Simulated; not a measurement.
C2H8Si···HF

Input

```
crystal:
  periodic: [false, false, false]
  atoms:
    - { symbol: Si, position_ang: [-0.224287, 0.02863, 1.474039] }
    - { symbol: C, position_ang: [0.785749, -0.073895, -0.108054] }
    - { symbol: C, position_ang: [0.11678, -0.891418, -1.218966] }
    - { symbol: H, position_ang: [0.212337, 1.158997, 2.336654] }
    - { symbol: H, position_ang: [-1.680826, 0.152268, 1.179826] }
    - { symbol: H, position_ang: [-0.045986, -1.241082, 2.241262] }
    - { symbol: H, position_ang: [-0.881513, 1.496835, -0.735451] }
    - { symbol: F, position_ang: [-0.874049, 2.316991, -0.330036] }
    - { symbol: H, position_ang: [1.041309, 0.933906, -0.453207] }
    - { symbol: H, position_ang: [1.744636, -0.541868, 0.149983] }
    - { symbol: H, position_ang: [-0.105149, -1.910919, -0.884603] }
    - { symbol: H, position_ang: [-0.842027, -0.462421, -1.543572] }
    - { symbol: H, position_ang: [0.753127, -0.965926, -2.107775] }
basis:
  gaussian: { orbitals: "6-31G*" }
hamiltonian:
  xc: pbe0
relax:
  f_tol: 0.03
  max_steps: 50
output:
  orbitals: {}
```

Launched as:

```sh
dft run input.yaml --threads 2 --pin off --max-ram 3072MiB --backend cpu --events-out ev --progress --plain --runs-dir out
```

The fields are those of the relaxed geometry.

Computed with an electronic-structure code, RKS PBE0/6-31G*.

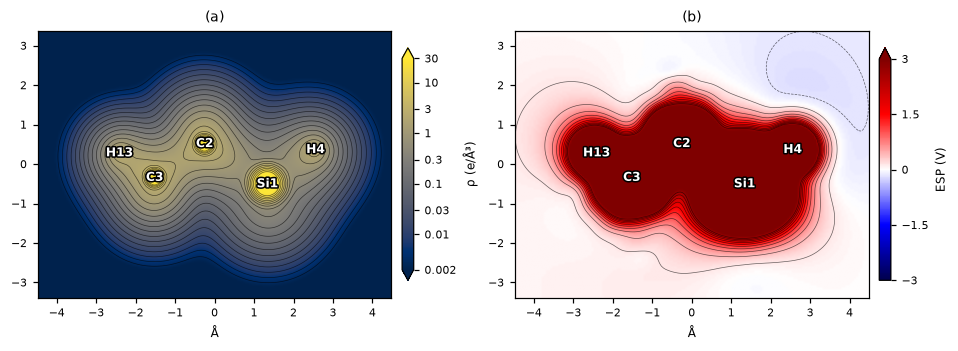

Figure 1. (a) total electron density; (b) molecular electrostatic potential on the plane of atoms C2, C3 and H13.

### Describe what can be read from this map.

The section cuts through Si, C and H sites.
C–C (1.53 Å): ρ is about 1.6 e/Å³ halfway.
C–Si (1.88 Å): ρ at the midpoint is about 0.95 e/Å³.
C–H (1.10 Å): the density is about 1.9 e/Å³ at the midpoint.
Si–H (1.49 Å): ρ at the midpoint is about 0.78 e/Å³.
The potential has no marked negative region in this plane.

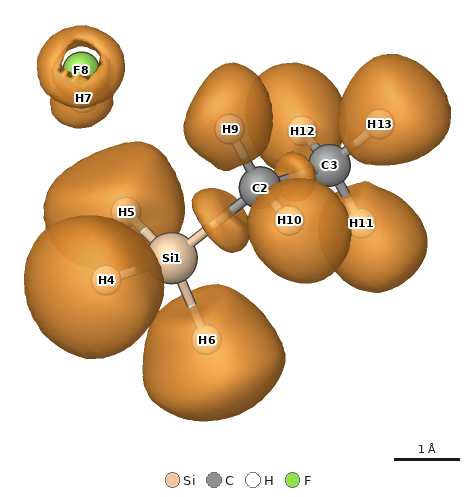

Figure 2. Isosurface of the electron localisation function at 0.85 (orange), seen across its widest extent. Core shells and regions of very low density are left out.

### What do the ELF domains correspond to?

At this value the surface marks out one region between bonded C–C atoms (shared pairs), one region between bonded C–Si atoms (shared pairs), nine regions around hydrogen nuclei and one region wrapped around F (its lone pairs, merged into a ring or cap).


Si1···H7 (2.86 Å): the ELF dips to about 0 between them. C–C (1.53 Å): the ELF peaks at about 0.95 between the atoms; a shared electron pair.

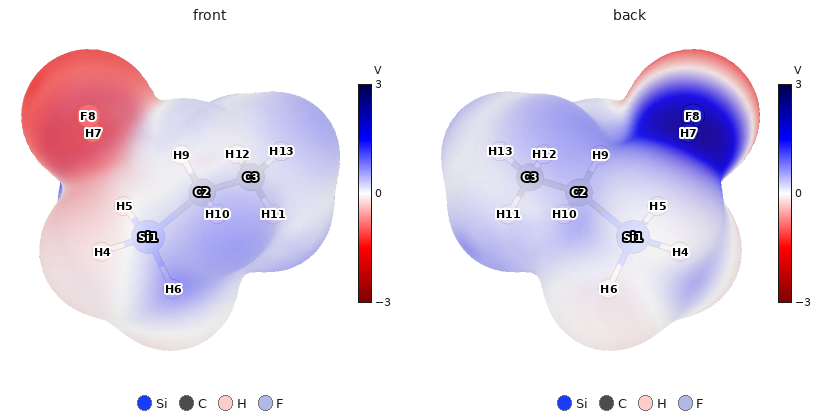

Figure 3. The electrostatic potential painted on the density surface at 0.001 e/bohr³, seen from the front and from behind; the colour scale runs from red (negative) to blue (positive).

### Describe the electrostatic potential map.

The most negative region (about −1.0 V) lies over F8, the most positive (about +2.2 V) over H7.

Time and hardware: the PBE0/6-31G* relaxation behind this (13 atoms in its input) took 30 s of wall time on 2 threads of Intel Xeon 6975P-C (Granite Rapids), with a peak memory of 0.18 GiB. The host was shared, and the program was a development build.
